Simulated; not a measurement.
# What other settings do to the phonons of Ta2C monolayer

Which inputs matter for the phonons of Ta2C monolayer, and which break the run?

Main program and level: unnamed code; DFT PBEsol, scalar-relativistic, plane waves, PAW.

### Step 1. The structure

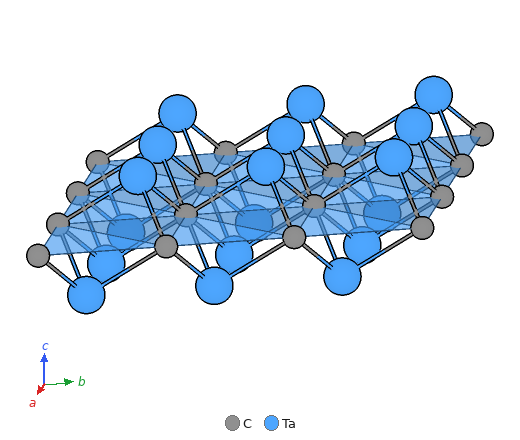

The starting structure, seen slightly off an axis (carbon grey, tantalum blue). 3×3×1 cells are drawn. Some periodic images of atoms are drawn too.

The cell holds 3 atoms: 1 C and 2 Ta. Cell: a = 3.058 Å, b = 3.058 Å, c = 28.600 Å, α = 90.0°, β = 90.0°, γ = 120.0°. Vacuum lies along c.

### Step 2. Zone-centre response

The cell comes from relaxations at this level that are not shown. The zone centre comes first: it holds the modes that light can see, as far as symmetry allows. No field response is asked, since the mesh shows no gap.

File input.yaml:

```yaml
crystal:
  lattice:
    - [3.0575880298, 0.0, 0.0]
    - [-1.5287940149, 2.6479489081, 0.0]
    - [0.0, 0.0, 28.6]
  atoms:
    - { symbol: C, position: [0.0, 0.0, 0.3496503497] }
    - { symbol: Ta, position: [0.3333333333, 0.6666666667, 0.391754604] }
    - { symbol: Ta, position: [0.6666666667, 0.3333333333, 0.3075460953] }
  periodic: [true, true, false]
kpoints:
  mp_grid: { grid: [18, 18, 1] }
hamiltonian:
  xc: pbesol
scf:
  occupations: { method: methfessel_paxton, width: 0.15 }
output:
  eigenvalues: true
phonons:
  method: dfpt
```

On the command line:

```sh
$ dft run input.yaml --threads 8 --pin off --max-ram 14336MiB --backend cpu --events-out ev --progress --plain --runs-dir out
```

Numbers of over 12 decimals in the logs are rounded to 6 here.

The program printed:

```text
Warning: crystal.symmetry: narrowed to the stabiliser of the run's FFT grids — unitary ops 12 → 6. A phonons.method: dfpt run fills in the rows of the dynamical matrix that it does not solve by its symmetry operations, which is exact only for operations that map its FFT grids onto themselves: filled in by any other, the frequencies could depend on the order in which like atoms are typed, or, by more than the grids' own error, on where the crystal sits among the grids' points. Excluded: 6 operations. The run can therefore solve more perturbations, solve them on more k-points, or both, and cost more. [rest of the remark cut]
Engine: dft, aarch64-unknown-linux-gnu
Pseudopotentials: kind: paw
Pseudopotential: C, paw, valence charge 4, recommended cutoff 420 eV (normal), C.paw
Pseudopotential: Ta, paw, valence charge 13, recommended cutoff 420 eV (normal), Ta.paw
Functional definition: PBEsol
  exchange = pbesol_x
  correlation = pbesol_c
Crystal: 3 atoms, lattice volume = 231.555 Å³
Basis set: ecut = 420 eV, 4499 PW (Γ), exchange–correlation on 48×48×384 points (8 copies of the dense FFT grid, shifted against one another)
Bands: 19, of which v1, the nominal top of the filled ones, is band 15 counted from 1 (14 counted from 0)
Symmetry: 12 space group operations
k-points: 91 of 324 (irreducible under 2 space group operations, time reversal used)
Non-local potential: C, projectors of the file, l = 0: 2, l = 1: 2, l = 2: 1
Non-local potential: Ta, projectors of the file, l = 0: 3, l = 1: 2, l = 2: 2, l = 3: 1
PAW form: soft (Blöchl's): semilocal exchange-correlation on the pseudo side does not see the compensation charge
PAW frozen core: C, regenerated for the run's functional, and the local potential with it (the file was generated under x = pbe(κ = 0.804, μ = 0.219515), c = pbe(β = 0.066725))
PAW frozen core: Ta, regenerated for the run's functional, and the local potential with it (the file was generated under x = pbe(κ = 0.804, μ = 0.219515), c = pbe(β = 0.066725))
PAW one-centre angular grid: C, 110 points (default); XC on 64 Gauss nodes
PAW one-centre angular grid: Ta, 590 points (default); XC on 64 Gauss nodes
Initial density: superposition of atomic densities (neutral atoms: chi_scale 0, normalization atom), corrected by the library's trained network
Initial wavefunctions: pseudopotential atomic-orbital guess
Functional: x = pbesol(κ = 0.804, μ = 0.123457), c = pbesol(β = 0.046)
SCF iter   1: F=—  HF=-19858.623929 eV  |F-HF|=—  |Δ(HF+E_count)|=         —  Δρ=4.85e-3  dr2=4.76e-2  ethr=1.77e-3  ⟨swp⟩=11.2  Hψ=14046  notcnv=0
preconditioner: auto → LDOS  [metal: Δε(μ)=0.007 eV  Ē_g=6.504 eV  σ=0.150 eV  W_gap=0.04  n_scr=16 (ndim 8)  ℏωp=9.1 eV  f_vac=0.743  D(μ)=2.21/eV (n_scr^D=10)  β→1.0]
SCF iter   2: F=—  HF=-19858.613855 eV  |F-HF|=—  |Δ(HF+E_count)|=   1.01e-2  S|Δr|=    0.00e0  Δρ=1.40e-3  dr2=3.21e-3  ethr=1.59e-4  ⟨swp⟩=3.7  Hψ=4285  notcnv=0
SCF iter   3: F=—  HF=-19858.614246 eV  |F-HF|=—  |Δ(HF+E_count)|=   3.91e-4  S|Δr|=    0.00e0  Δρ=5.26e-4  dr2=8.03e-4  ethr=1.07e-5  ⟨swp⟩=4.1  Hψ=4347  notcnv=0
SCF iter   4: F=—  HF=-19858.614163 eV  |F-HF|=—  |Δ(HF+E_count)|=   8.28e-5  S|Δr|=    0.00e0  Δρ=2.60e-4  dr2=2.34e-4  ethr=2.68e-6  ⟨swp⟩=3.3  Hψ=3229  notcnv=0
SCF iter   5: F=—  HF=-19858.614117 eV  |F-HF|=—  |Δ(HF+E_count)|=   4.60e-5  S|Δr|=    0.00e0  Δρ=8.24e-5  dr2=1.59e-5  ethr=7.79e-7  ⟨swp⟩=3.5  Hψ=3469  notcnv=0
SCF iter   6: F=—  HF=-19858.614124 eV  |F-HF|=—  |Δ(HF+E_count)|=   6.58e-6  S|Δr|=    0.00e0  Δρ=1.79e-5  dr2=1.62e-6  ethr=5.29e-8  ⟨swp⟩=3.6  Hψ=3977  notcnv=0
SCF iter   7: F=—  HF=-19858.614236 eV  |F-HF|=—  |Δ(HF+E_count)|=   1.12e-4  S|Δr|=    0.00e0  Δρ=5.07e-6  dr2=7.76e-8  ethr=5.41e-9  ⟨swp⟩=3.7  Hψ=3401  notcnv=0
SCF iter   8: F=—  HF=-19858.614236 eV  |F-HF|=—  |Δ(HF+E_count)|=   1.82e-7  S|Δr|=    0.00e0  Δρ=1.29e-6  dr2=4.88e-9  ethr=2.59e-10  ⟨swp⟩=4.0  Hψ=4119  notcnv=0
SCF iter   9: F=—  HF=-19858.614236 eV  |F-HF|=—  |Δ(HF+E_count)|=  8.19e-10  S|Δr|=    0.00e0  Δρ=2.98e-7  dr2=2.96e-10  ethr=1.63e-11  ⟨swp⟩=3.7  Hψ=4226  notcnv=0
SCF iter  10: F=—  HF=-19858.614236 eV  |F-HF|=—  |Δ(HF+E_count)|=   2.61e-9  S|Δr|=    0.00e0  Δρ=8.17e-8  dr2=2.32e-11  ethr=1.00e-12  ⟨swp⟩=3.6  Hψ=3803  notcnv=0
SCF iter  11: F=-19858.614236 eV  HF=-19858.614236 eV  |F-HF|=1.09e-11  |Δ(HF+E_count)|=  8.11e-10  S|Δr|=    0.00e0  Δρ=1.90e-8  dr2=1.17e-12  ethr=1.00e-12  ⟨swp⟩=15.9  Hψ=14706  notcnv=0
SCF 1 converged in 11 iterations: F = -19858.614236 eV  dr2 = 1.17e-12
  greatest PAW one-centre occupation: 1.000 electrons in one spin orbital (limit 2), on the Ta atom at site 2 (counted from 0), in its partial waves of l = 0
DFPT response loops at Γ: preconditioner auto → none (partly filled bands, converged f_vac=0.742); β = 0.50; Broyden in place of MSR1
SCF converged after 11 iterations
Stability not checked: this state was not tested for a lower state beside it, because cold or Methfessel-Paxton smearing, or corrected tetrahedra, fill the levels in a way that the test cannot read (fill_not_monotonic; see scf.lower_state_search)
Free energy (F): -19858.614236 eV
Harris-Foulkes:  -19858.614236 eV  (|F-HF|=1.09e-11)
Internal energy: -19858.614553 eV  (E = F + TS)
E sigma→0 (E₀):  -19858.614315 eV
Entropy (-TS):   0.000317 eV (0.106 meV/atom)
Fermi energy:    -4.869303 eV
--- Per-component energies (eV) ---
  E_band       = -896.495488
  E_kinetic    = 821.692485
  E_local      = -58989.650417  (includes V_loc(G=0)·N_el)
  E_nonlocal   = 61.494157
  E_hartree    = 28956.713860
  E_xc         = -481.080776
  E_vxc        = -466.085591  (∫ρ·V_xc dr)
  E_paw        = -16640.503956  (= ΣΔE_a)
  E_vpaw       = -237.373987  (= ΣTr[D̂ρ^β])
  E_aug_tail   = 0.000276  (compensation charges beyond the density's cutoff)
  E_ewald      = 26412.271426
  E_core_change = 0.448393  (= ΣΔE_core)
  E_smearing   = 0.000317  (= −TS)
  E_closure    = 0.000000  (closes the sum)
  Σ components = -19858.614236   (vs F -19858.614236, Δ=0.00e0)
--- Band table (eV; the first three rows and the last of 91) ---
  k-point 0: bands = [... 11 lower, -9.1296, -6.6099, -5.6820, -5.4626, -4.9409, -4.9409, -2.9984, -2.9984]
  k-point 1: bands = [... 11 lower, -9.1123, -6.5569, -5.7651, -5.3757, -5.0493, -4.8621, -3.1855, -3.0589]
  k-point 2: bands = [... 11 lower, -9.0697, -6.4656, -5.9766, -5.3838, -5.1133, -4.6346, -3.4165, -3.1310]
  k-point 90: bands = [... 11 lower, -9.4118, -6.7498, -5.9854, -5.4086, -4.2799, -2.7318, -2.3351, -1.0262]
--- Phonons (Γ-DFPT): 6 representative perturbations + reference, on 91 of 324 k-points (Σ response iterations 32) ---
  ASR residual: 2.957e-5 → 0.000e0 eV/Å²; symmetrization residual: 1.029e-5 eV/Å²
  The last average, over the group as it would stand without the narrowing to the FFT grids, took up to 1.613e-6 eV/Å² of the zone centre's force constants
  ASR residual per site (eV/Å²): 2.96e-5 1.24e-5 9.49e-6
  Γ frequencies (cm⁻¹): 0.00 0.00 0.00 124.57 124.57 203.82 619.47 681.51 681.51
  non-analytic LO–TO correction: not included (Born effective charges unavailable; polar crystals: no LO–TO splitting at Γ)
```

It took 42 s on 8 threads of Arm Neoverse V2, shared host; peak memory 1.6 GiB; 5.1 min of CPU time.

In the SCF lines HF is the Harris–Foulkes energy and dr2 the Hartree energy of the density residual, in eV; the loop may stop once dr2 is under the threshold and the program's other checks hold. Hψ counts applications of the Hamiltonian.

Numbers from this step:

| Quantity | Value |
| --- | --- |
| gap on the k-mesh | 0 eV |
| sum-rule residual before enforcement | 2.96e-5 eV/Å² |
| point group | -3m |
| area per atom | 2.699 Å² |
| highest optical mode at the zone centre (no LO-TO term) | 681.5 cm⁻¹ |
| lowest optical zone-centre mode | 124.6 cm⁻¹ |

Patterns of degenerate modes are one choice out of their space. The modes at Γ (shares of kinetic energy by element, %):

```
mode  frequency (cm⁻¹)  symmetry  C %  Ta %
   1               0.0  acoustic    3    97
   2               0.0  acoustic    3    97
   3               0.0  acoustic    3    97
   4             124.6        Eg    0   100
   5             124.6        Eg    0   100
   6             203.8       A1g    0   100
   7             619.5       A2u   97     3
   8             681.5        Eu   97     3
   9             681.5        Eu   97     3
```

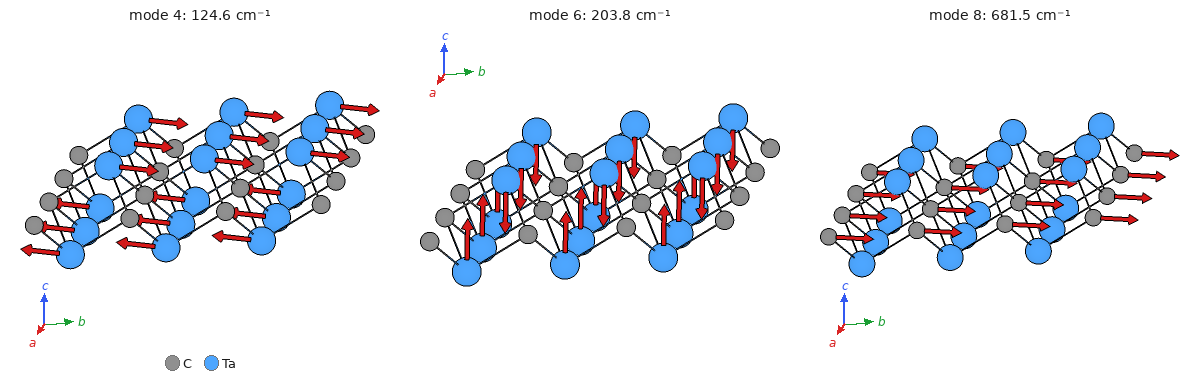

Displacement patterns of modes 4, 6 and 8 at Γ; arrows are exaggerated. 3×3×1 cells are drawn. Some periodic images of atoms are drawn too.

Before it was imposed, the acoustic sum rule was missed by 3.0e-5 eV/Å². Small misses are needed for a sound result but don't prove that mesh and cutoff are converged. The lowest optical mode is real, 125 cm⁻¹.

### Step 3. Response at finite wavevector

Stability and thermal properties need the whole zone. Linear response on a 6×6×1 q mesh gives force constants as far as a supercell of that size would.

input.yaml, as its differences from that of step 2:

```diff
@@ -20 +20,10 @@
   method: dfpt
+  qmesh: [6, 6, 1]
+  temperatures: { t_max: 1000, t_step: 50 }
+  qpath:
+    path:
+      - [0.0, 0.0, 0.0]
+      - [0.5, 0.0, 0.0]
+      - [0.33333333, 0.33333333, 0.0]
+      - [0.0, 0.0, 0.0]
+    npoints: 10
```

The program printed:

```text
[...]
Crystal: 3 atoms, lattice volume = 231.555 Å³
Basis set: ecut = 420 eV, 4499 PW (Γ), exchange–correlation on 48×48×384 points (8 copies of the dense FFT grid, shifted against one another)
Bands: 19, of which v1, the nominal top of the filled ones, is band 15 counted from 1 (14 counted from 0)
Symmetry: 12 space group operations
k-points: 37 of 324 (irreducible under 6 space group operations, time reversal used)
[...]
SCF iter   1: F=—  HF=-19858.623614 eV  |F-HF|=—  |Δ(HF+E_count)|=         —  Δρ=4.85e-3  dr2=4.76e-2  ethr=1.77e-3  ⟨swp⟩=11.1  Hψ=5633  notcnv=0
[...]
SCF iter  11: F=-19858.614236 eV  HF=-19858.614236 eV  |F-HF|=2.55e-11  |Δ(HF+E_count)|=  8.84e-10  S|Δr|=    0.00e0  Δρ=1.84e-8  dr2=1.10e-12  ethr=1.00e-12  ⟨swp⟩=16.5  Hψ=6212  notcnv=0
SCF 1 converged in 11 iterations: F = -19858.614236 eV  dr2 = 1.10e-12
[...]
phonons: the bands overlap, so this run is a metal and interpolates without the dipole-dipole term. If the crystal is really an insulator or semiconductor, its LO-TO splitting is missing
NSCF: frozen V_eff on 37 k-points
WARN: eigensolver did not converge (k=6): 1 band(s) unlocked after 2 eigensolves, warm-restarted (20 sweeps on the last) at ethr=1.21e-12 eV (storage-precision floor; scheduled 1.00e-12 eV) (lowest unlocked band 18, counted from 0; max residual 4.62e-6 eV among the unlocked bands, 4.62e-6 eV over every band; other slots of this pass that fall short are told together in one closing line; warning suppressed until the next SCF loop or pass starts)
WARN: eigensolver did not converge in 7 slots of this pass, the one above among them; of largest residual over every band (k=33): 1 band(s) unlocked (lowest unlocked band 18, counted from 0; max residual 3.60e-4 eV among the unlocked bands, 3.60e-4 eV over every band); of lowest unlocked band (k=6): band 18
[...]
DFPT response loops at q = (0, 0, 0) (fractional): preconditioner auto → none (partly filled bands, converged f_vac=0.742); β = 0.50; Broyden in place of MSR1
[...]
SCF converged after 11 iterations
[...]
Free energy (F): -19858.614236 eV
[...]
Internal energy: -19858.614553 eV  (E = F + TS)
E sigma→0 (E₀):  -19858.614315 eV
Entropy (-TS):   0.000317 eV (0.106 meV/atom)
Fermi energy:    -4.869303 eV
[...]
--- Band table (eV; the first three rows and the last of 37) ---
  k-point 0: bands = [... 11 lower, -9.1296, -6.6099, -5.6820, -5.4626, -4.9409, -4.9409, -2.9984, -2.9984]
  k-point 1: bands = [... 11 lower, -9.1123, -6.5569, -5.7651, -5.3757, -5.0493, -4.8621, -3.1855, -3.0589]
  k-point 2: bands = [... 11 lower, -9.0697, -6.4656, -5.9766, -5.3838, -5.1133, -4.6346, -3.4165, -3.1310]
  k-point 36: bands = [... 11 lower, -9.1422, -5.8578, -5.7258, -5.7258, -4.3212, -2.3202, -2.3202, -1.2626]
--- Phonons (Γ-DFPT): 6 representative perturbations + reference (Σ response iterations 31) ---
  ASR residual: 2.836e-5 → 0.000e0 eV/Å²; symmetrization residual: 7.689e-6 eV/Å²
[...]
ASR residual per site (eV/Å²): 2.84e-5 1.55e-5 1.29e-5
  Γ frequencies (cm⁻¹): 0.00 0.00 0.00 124.57 124.57 203.82 619.47 681.51 681.51
--- Phonons (arbitrary-q DFPT): 7 irreducible q on the 6×6×1 mesh ---
  q = [0.0000, 0.0000, 0.0000] (star 1, of the zone-centre solve; hermiticity 7.74e-7, symmetrization 2.41e-14, taken by the last average 8.57e-8): -0.00 -0.00 -0.00 124.57 124.57 203.82 619.47 681.51 681.51
  q = [0.0000, 0.1667, 0.0000] (star 6, 9 solved perturbations on 171 of 324 k-point pairs; hermiticity 4.76e-7, symmetrization 5.56e-11, taken by the last average 8.12e-8): 34.95 59.61 106.57 126.71 133.91 197.74 632.34 682.14 699.03
[...]
q = [0.1667, 0.1667, 0.0000] (star 6, 6 solved perturbations in 1485 linear systems a pass and spin channel, the states on 324 of 324 k-point pairs; hermiticity 5.44e-7, symmetrization 7.31e-11, taken by the last average 8.86e-8): 75.74 109.05 129.88 150.39 150.76 194.74 634.65 691.09 704.26
[...]
sum rule: each row above includes the acoustic sum rule's correction from the zone centre's row sums; it moved no ω² by more than (0.80 cm⁻¹)²
  mesh force constants: q→R imaginary residual 2.16e-18; ASR residual 2.836e-5 → 0.000e0 eV/Å²; symmetrization residual 7.105e-15 eV/Å²
  interpolated dispersion: 31 rows × 9 modes
  density of states and harmonic sums: on the 24×24×1 q-mesh, interpolated from the force constants of a 6×6×1 supercell (no non-analytic term)
  largest difference from the sums on the solved wave vectors: F 2.74e-2 eV, S 3.41e-5 and C_V 6.73e-6 eV/K
  zero-point energy: 0.178019 eV/cell   skipped modes (ω ≤ 0): 3   left out of the sums: 5.79e-4 of the cell's modes: C_V's classical limit lies that fraction below 3 k_B per atom; for a crystal, a wire or a layer, F and S can be off by more, and a phonons.interpolated_qmesh denser along its periods is the remedy for the sampling
```

Run time: 9.8 min. Hardware: 8 threads; peak memory 3.1 GiB; 76 min of CPU time.

Numbers from this step:

* sum-rule residual before enforcement: 2.84e-5 eV/Å²
* lowest frequency on the path: 0 cm⁻¹
* highest frequency on the path or at a solved wavevector: 720.4 cm⁻¹
* mean frequency: 319.1 cm⁻¹
* lowest mode on the q mesh (acoustic modes at Γ apart): 34.95 cm⁻¹
* zero-point energy per atom: 59.34 meV
* heat capacity at 300 K: 19.65 J/(mol atoms K)
* vibrational entropy at 300 K: 26.21 J/(mol atoms K)
* edges of the widest gap between branches, on path and mesh: 203.8, 614.3 cm⁻¹

Frequencies (cm⁻¹) solved at each irreducible wavevector; negative means imaginary. Frequencies by wavevector, by row:

```
q in reciprocal lattice units  star  mode 1  mode 2  mode 3  mode 4  mode 5  mode 6  mode 7  mode 8  mode 9
                        0 0 0     1       0       0       0   124.6   124.6   203.8   619.5   681.5   681.5
                   0 0.1667 0     6      35    59.6   106.6   126.7   133.9   197.7   632.3   682.1     699
                   0 0.3333 0     6    95.9     119   139.5   143.5   164.9   195.3   625.6   682.8   716.6
                     0 -0.5 0     3   115.6   145.1   147.4   149.1   173.8   197.3   614.3     705   720.4
              0.1667 0.1667 0     6    75.7     109   129.9   150.4   150.8   194.7   634.6   691.1   704.3
              0.1667 0.3333 0    12   113.4   137.3   142.3   158.7   171.9   195.3   633.8   702.4   717.5
              0.3333 0.3333 0     2   109.9   139.2   139.2   170.3   170.3   186.8   653.9   702.9   702.9
```

Symmetry leaves 7 wavevectors to solve. The lowest mode among them, the acoustic zeros apart, lies at q = (0, 0.167, 0) and is real, 35.0 cm⁻¹.

### Step 4. Test: another q mesh

The change under test: another q mesh. The response couples k to k + q. Against the base run the input also has a cap on SCF iterations.

input.yaml, as its differences from that of step 3:

```diff
@@ -16,2 +16,3 @@
   occupations: { method: methfessel_paxton, width: 0.15 }
+  max_iter: 80
 output:
@@ -20,3 +21,3 @@
   method: dfpt
-  qmesh: [6, 6, 1]
+  qmesh: [5, 5, 3]
   temperatures: { t_max: 1000, t_step: 50 }
```

The program printed:

```text
Error: invalid value for `phonons.qmesh`: entry 3 is 3, along the vector that a slab does not repeat; type 1
```

Elapsed: 0.12 s, on 8 threads; peak memory 0.1 GiB.

The input was rejected at the start.

The program's message: “Error: invalid value for `phonons.qmesh`: entry 3 is 3, along the vector that a slab does not repeat; type 1”

The fault put into the input: a q mesh that the k mesh doesn't hold.

(Part 1 of 2 ends here.)

[Logs are printed without paths, hosts, clocks, repeated set-up lines and the standing remarks that a program may print on its own settings, such as how far it seeks lower states.]

[Hosts, paths, dates, database ids (printed as entryN), source tags and the programs' standing remarks are cut or masked in the printed files.]
